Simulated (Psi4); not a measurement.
# C3HN (cyanoacetylene): PBE/aug-cc-pVQZ (density fitting, sweep point 3)

What is the energy change on altering one bond length of C3HN (cyanoacetylene) at PBE/aug-cc-pVQZ (density fitting, sweep point 3)? 

The calculation is run with Psi4 1.11.

**1. The structure to begin with**

The species is C3HN (5 atoms), typed as a singlet with charge 0. As SMILES, `C#CC#N`. The shape is that of a PBE0-D4/def2-TZVP optimisation.

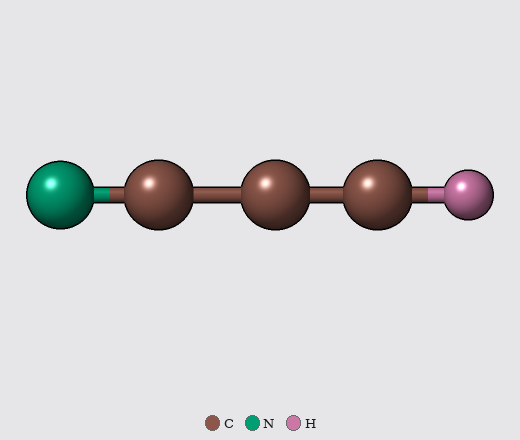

The structure, seen from a chosen angle (carbon brown, nitrogen teal, hydrogen pink).

**2. A single-point energy at PBE/aug-cc-pVQZ (density fitting, sweep point 3)**

Input file c3hn.py:

```python
import psi4

psi4.set_memory(1600000000)
psi4.set_num_threads(1)
psi4.set_output_file('psi4.out', False)

geom = psi4.geometry("""
0 1
C     -0.137800     1.253000     0.148800
C     -0.000300     0.068900     0.002100
C      0.157500    -1.280600    -0.165000
N      0.291100    -2.418400    -0.305600
H     -0.260600     2.303500     0.278300
units angstrom
symmetry c1
""")

psi4.set_options({
    'puream': True,
    'scf_type': 'df',
    'dft_radial_points': 99,
    'dft_spherical_points': 590,
})

energy_value, wavefunction = psi4.energy('pbe/aug-cc-pVQZ', molecule=geom, return_wfn=True)
print(f'pbe/aug-cc-pVQZ energy: {energy_value:.10f} Eh')
```

The run is started by

```
$ python c3hn.py
```

psi4.out:

```text
Psi4 1.11 release

   => Loading Basis Set <=

    Name: AUG-CC-PVQZ
    Role: ORBITAL
    Keyword: BASIS

         ---------------------------------------------------------
                                   SCF
                              RKS Reference
                        1 Threads,   1525 MiB Core
         ---------------------------------------------------------

  ==> Geometry <==

    Molecular point group: c1
    Full point group: C1

    Geometry (in Angstrom), charge = 0, multiplicity = 1:

       Center              X                  Y                   Z               Mass
    ------------   -----------------  -----------------  -----------------  -----------------
         C           -0.217125315094     1.861652460492     0.230509238378    12.000000000000
         C           -0.079625315094     0.677552460492     0.083809238378    12.000000000000
         C            0.078174684906    -0.671947539508    -0.083290761622    12.000000000000
         N            0.211774684906    -1.809747539508    -0.223890761622    14.003074004430
         H           -0.339925315094     2.912152460492     0.360009238378     1.007825032230

  Running in c1 symmetry.

  Rotational constants: A = 2142890.72636  B =      0.15322  C =      0.15322 [cm^-1]
  Rotational constants: A = 64242247808.19424  B =   4593.39162  C =   4593.39132 [MHz]
  Nuclear repulsion =   77.250015080974137

  Charge       = 0
  Multiplicity = 1
  Electrons    = 26
  Nalpha       = 13
  Nbeta        = 13

  ==> Algorithm <==

  SCF Algorithm Type is DF.
  DIIS enabled.
  MOM disabled.
  Fractional occupation disabled.
  Guess Type is SAD.
  Energy threshold   = 1.00e-06
  Density threshold  = 1.00e-06
  Integral threshold = 1.00e-12

  ==> Primary Basis <==

[... 53 lines left out ...]
    Weights Tolerance      =       1.00E-15
[... 54 lines left out ...]
                           Total Energy        Delta E     RMS |[F,P]|
[... 1 line left out ...]
   @DF-RKS iter SAD:  -168.70060441444454   -1.68701e+02   0.00000e+00
   @DF-RKS iter   1:  -169.09434888173649   -3.93744e-01   2.32548e-03 DIIS/ADIIS
   @DF-RKS iter   2:  -168.87196153691929    2.22387e-01   2.77853e-03 DIIS/ADIIS
   @DF-RKS iter   3:  -169.28817211064288   -4.16211e-01   1.44601e-03 DIIS/ADIIS
   @DF-RKS iter   4:  -169.42818796532669   -1.40016e-01   3.99026e-04 DIIS/ADIIS
   @DF-RKS iter   5:  -169.43837865101966   -1.01907e-02   1.33675e-04 DIIS/ADIIS
   @DF-RKS iter   6:  -169.43908538142816   -7.06730e-04   8.57987e-05 DIIS
   @DF-RKS iter   7:  -169.43940918475363   -3.23803e-04   3.78521e-05 DIIS
   @DF-RKS iter   8:  -169.43951556451159   -1.06380e-04   2.34126e-06 DIIS
   @DF-RKS iter   9:  -169.43951608362366   -5.19112e-07   4.13813e-07 DIIS
  Energy and wave function converged.
[... 1 line left out ...]
  ==> Post-Iterations <==

   Electrons on quadrature grid:
      Ntotal   =   25.9999999562 ; deviation = -4.382e-08

    Orbital Energies [Eh]
    ---------------------

    Doubly Occupied:

       1A    -14.009498     2A     -9.953015     3A     -9.948269
       4A     -9.943271     5A     -0.856739     6A     -0.745777
       7A     -0.627098     8A     -0.511097     9A     -0.371740
      10A     -0.371740    11A     -0.339405    12A     -0.289437
      13A     -0.289437

    Virtual:

      14A     -0.096874    15A     -0.096874    16A     -0.017547
      17A      0.001634    18A      0.022591    19A      0.022591
      20A      0.035403    21A      0.050384    22A      0.050384
[... 114 lines of this table left out ...]
     365A     26.391655   366A     32.632270

    Final Occupation by Irrep:
              A
    DOCC [    13 ]
    NA   [    13 ]
    NB   [    13 ]

  @DF-RKS Final Energy:  -169.43951608362366

   => Energetics <=

    Nuclear Repulsion Energy =             77.2500150809741370
    One-Electron Energy =                -380.2420890201124166
    Two-Electron Energy =                 156.7702377517065315
    DFT Exchange-Correlation Energy =     -23.2176798961919246
    Empirical Dispersion Energy =           0.0000000000000000
    VV10 Nonlocal Energy =                  0.0000000000000000
    Total Energy =                       -169.4395160836236585

Computation Completed

Properties will be evaluated at   0.000000,   0.000000,   0.000000 [a0]

Properties computed using the SCF density matrix

 Multipole Moments:

 ------------------------------------------------------------------------------------
     Multipole            Electronic (a.u.)      Nuclear  (a.u.)        Total (a.u.)
 ------------------------------------------------------------------------------------

 L = 1.  Multiply by 2.5417464519 to convert [e a0] to [Debye]
 Dipole X            :          0.1472511           -0.3192847           -0.1720336
 Dipole Y            :         -1.2653721            2.7353105            1.4699384
 Dipole Z            :         -0.1565025            0.3381480            0.1816454
 Magnitude           :                                                    1.4910766

 ------------------------------------------------------------------------------------

	total time  =         43 seconds =       0.72 minutes
```

On the terminal:

```text
pbe/aug-cc-pVQZ energy: -169.4395160836 Eh
```

Wall time 44 s (1 thread of AMD EPYC 9R45 (Zen 5), shared host); peak memory 1.3 GiB.

**3. The distorted shape**

Input file run.py:

```python
import psi4

psi4.set_memory(1600000000)
psi4.set_num_threads(1)
psi4.core.set_output_file('psi4.out', False)

mol = psi4.geometry("""
0 1
C     -0.164525     1.480605     0.176926
C     -0.027025     0.296505     0.030226
C      0.130775    -1.052995    -0.136874
N      0.291100    -2.418400    -0.305600
H     -0.287325     2.531105     0.306426
symmetry c1
""")

psi4.set_options({
    'puream': True,
    'scf_type': 'df',
    'dft_radial_points': 99,
    'dft_spherical_points': 590,
})

e = psi4.energy("pbe/aug-cc-pVQZ", molecule=mol)
print(f'total energy {e:.8f} hartree = {e * 27.211386:.5f} eV')
```

The run is started by

```
$ python run.py
```

psi4.out:

```text
=> Loading Basis Set <=

    Name: AUG-CC-PVQZ
    Role: ORBITAL
    Keyword: BASIS

         ---------------------------------------------------------
                                   SCF
                              RKS Reference
                        1 Threads,   1525 MiB Core
         ---------------------------------------------------------

  ==> Geometry <==

    Molecular point group: c1
    Full point group: C1

    Geometry (in Angstrom), charge = 0, multiplicity = 1:

       Center              X                  Y                   Z               Mass
    ------------   -----------------  -----------------  -----------------  -----------------
         C           -0.224461632623     1.924132630788     0.238230146398    12.000000000000
         C           -0.086961632623     0.740032630788     0.091530146398    12.000000000000
         C            0.070838367377    -0.609467369212    -0.075569853602    12.000000000000
         N            0.231163367377    -1.974872369212    -0.244295853602    14.003074004430
         H           -0.347261632623     2.974632630788     0.367730146398     1.007825032230

  Running in c1 symmetry.

  Rotational constants: A = 1836824.55460  B =      0.13769  C =      0.13769 [cm^-1]
  Rotational constants: A = 55066614813.89341  B =   4127.71822  C =   4127.71793 [MHz]
  Nuclear repulsion =   72.917724263598174

  Charge       = 0
  Multiplicity = 1
  Electrons    = 26
  Nalpha       = 13
  Nbeta        = 13

  ==> Algorithm <==

  SCF Algorithm Type is DF.
  DIIS enabled.
  MOM disabled.
  Fractional occupation disabled.
  Guess Type is SAD.
  Energy threshold   = 1.00e-06
  Density threshold  = 1.00e-06
  Integral threshold = 1.00e-12

  ==> Primary Basis <==

  Basis Set: AUG-CC-PVQZ
    Blend: AUG-CC-PVQZ
    Number of shells: 94
    Number of basis functions: 366
    Number of Cartesian functions: 475
    Spherical Harmonics?: true
    Max angular momentum: 4

[... 45 lines left out ...]
    Weights Tolerance      =       1.00E-15
[... 54 lines left out ...]
                           Total Energy        Delta E     RMS |[F,P]|
[... 1 line left out ...]
   @DF-RKS iter SAD:  -168.47506090135192   -1.68475e+02   0.00000e+00
   @DF-RKS iter   1:  -169.05931420633055   -5.84253e-01   2.16978e-03 ADIIS/DIIS
   @DF-RKS iter   2:  -167.97205915441674    1.08726e+00   4.04725e-03 ADIIS/DIIS
   @DF-RKS iter   3:  -168.36437094363021   -3.92312e-01   3.24662e-03 ADIIS/DIIS
   @DF-RKS iter   4:  -169.35499192078262   -9.90621e-01   6.40905e-04 ADIIS/DIIS
   @DF-RKS iter   5:  -169.34037817162849    1.46137e-02   7.64820e-04 ADIIS/DIIS
   @DF-RKS iter   6:  -169.37281551163630   -3.24373e-02   3.66021e-04 ADIIS/DIIS
   @DF-RKS iter   7:  -169.37981804750891   -7.00254e-03   1.43538e-04 ADIIS/DIIS
   @DF-RKS iter   8:  -169.38049693021895   -6.78883e-04   1.04659e-04 ADIIS/DIIS
   @DF-RKS iter   9:  -169.38122624170845   -7.29311e-04   2.57915e-05 DIIS
   @DF-RKS iter  10:  -169.38126817812437   -4.19364e-05   1.64340e-06 DIIS
   @DF-RKS iter  11:  -169.38126838087473   -2.02750e-07   1.37009e-07 DIIS
  Energy and wave function converged.
[... 1 line left out ...]
  ==> Post-Iterations <==

   Electrons on quadrature grid:
      Ntotal   =   25.9999999817 ; deviation = -1.826e-08

    Orbital Energies [Eh]
    ---------------------

    Doubly Occupied:

       1A    -14.056471     2A     -9.997940     3A     -9.953951
       4A     -9.950273     5A     -0.789452     6A     -0.743388
       7A     -0.633974     8A     -0.517472     9A     -0.357464
      10A     -0.355022    11A     -0.355022    12A     -0.272548
      13A     -0.272548

    Virtual:

      14A     -0.130598    15A     -0.130598    16A     -0.018936
      17A     -0.002994    18A      0.016729    19A      0.016729
      20A      0.031392    21A      0.043670    22A      0.043670
[... 114 lines of this table left out ...]
     365A     26.345281   366A     31.026464

    Final Occupation by Irrep:
              A
    DOCC [    13 ]
    NA   [    13 ]
    NB   [    13 ]

  @DF-RKS Final Energy:  -169.38126838087473

   => Energetics <=

    Nuclear Repulsion Energy =             72.9177242635981742
    One-Electron Energy =                -371.5914971360977006
    Two-Electron Energy =                 152.3195831171341297
    DFT Exchange-Correlation Energy =     -23.0270786255093540
    Empirical Dispersion Energy =           0.0000000000000000
    VV10 Nonlocal Energy =                  0.0000000000000000
    Total Energy =                       -169.3812683808747295

Computation Completed

Properties will be evaluated at   0.000000,   0.000000,   0.000000 [a0]

Properties computed using the SCF density matrix

 Multipole Moments:

 ------------------------------------------------------------------------------------
     Multipole            Electronic (a.u.)      Nuclear  (a.u.)        Total (a.u.)
 ------------------------------------------------------------------------------------

 L = 1.  Multiply by 2.5417464519 to convert [e a0] to [Debye]
 Dipole X            :          0.1443582           -0.3262186           -0.1818604
 Dipole Y            :         -1.2398171            2.7943633            1.5545462
 Dipole Z            :         -0.1532990            0.3454453            0.1921464
 Magnitude           :                                                    1.5768980

 ------------------------------------------------------------------------------------

	total time  =         48 seconds =       0.80 minutes
```

Standard output:

```text
total energy -169.38126838 hartree = -4609.09908 eV
```

Run time: 48 s. Hardware: 1 thread of AMD EPYC 9R45 (Zen 5), shared host; peak memory 1.3 GiB.

**4. Summary of results**

Level: PBE/aug-cc-pVQZ (density fitting, sweep point 3).

| quantity | value |
| --- | --- |
| first shape: total energy | -169.43952 Eh |
| first shape: dipole moment | 3.79 D |
| first shape: HOMO energy | -7.88 eV |
| first shape: LUMO energy | -2.64 eV |
| first shape: HOMO–LUMO gap | 5.24 eV |
| distorted shape: total energy | -169.38127 Eh |
| distorted shape: dipole moment | 4.01 D |
| distorted shape: HOMO energy | -7.42 eV |
| distorted shape: LUMO energy | -3.55 eV |
| distorted shape: HOMO–LUMO gap | 3.86 eV |
| energy change with the C3–N4 bond stretched from 1.154 to 1.385 Å | 1.585 eV |

With the C3–N4 bond stretched from 1.154 to 1.385 Å the energy rises by 1.59 eV (153 kJ/mol). The first shape isn't relaxed at this level, so the change isn't measured from a minimum.
